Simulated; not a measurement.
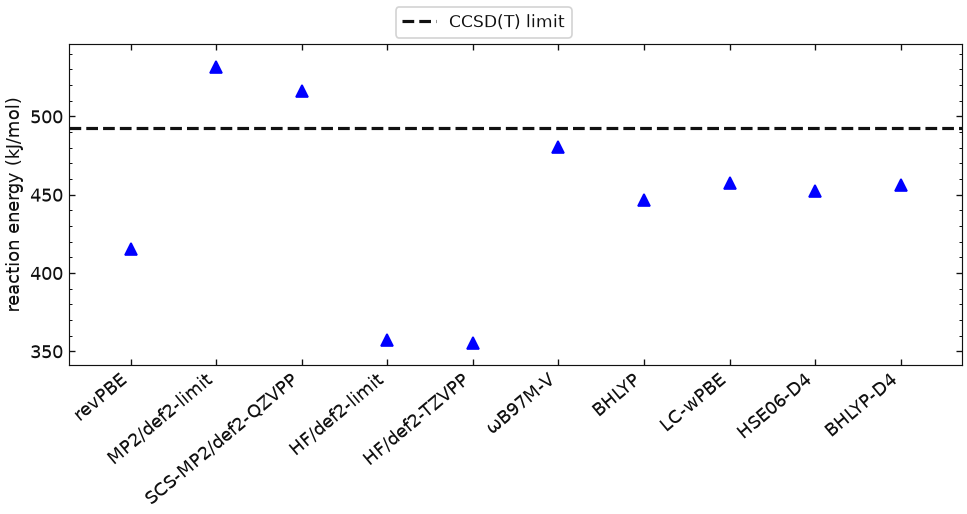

Electronic reaction energy of C₂H₈OSi (CCO[SiH3]) → C₂H₅O (CC[O]) [doublet] + SiH₃ ([SiH3]) [doublet] (SMILES in brackets) at several levels (functionals in def2-TZVPP unless a basis is named), isolated molecules at PBE0-D4 triple-zeta geometries, minima by their frequencies, no zero-point or thermal terms. The line is frozen-core CCSD(T) at the basis limit (MP2 extrapolated from triple and quadruple zeta, plus CCSD(T) less MP2 in a smaller set). No dispersion term is added to revPBE, BHLYP and LC-wPBE. The distance of SCS-MP2/def2-QZVPP to the limit includes basis error. The limit lies 16.7 kJ/mol from CCSD(T)/def2-TZVPP, so the line itself is uncertain by a part of that.

Q: What range do the values span, the line included?

A: From 355.2 kJ/mol (HF/def2-TZVPP) to 531.8 kJ/mol (MP2/def2-limit).

Q: Give the values.

A:
| level | kJ/mol | less CCSD(T) limit |
| --- | --- | --- |
| revPBE | 415.5 | −77.1 |
| MP2/def2-limit | 531.8 | 39.2 |
| SCS-MP2/def2-QZVPP | 516.3 | 23.7 |
| HF/def2-limit | 357.2 | −135.3 |
| HF/def2-TZVPP | 355.2 | −137.4 |
| ωB97M-V | 480.1 | −12.4 |
| BHLYP | 446.8 | −45.8 |
| LC-wPBE | 457.5 | −35.0 |
| HSE06-D4 | 452.4 | −40.2 |
| BHLYP-D4 | 456.1 | −36.5 |
| CCSD(T) limit | 492.6 | 0.0 |

Caveats: one conformer of each flexible molecule.
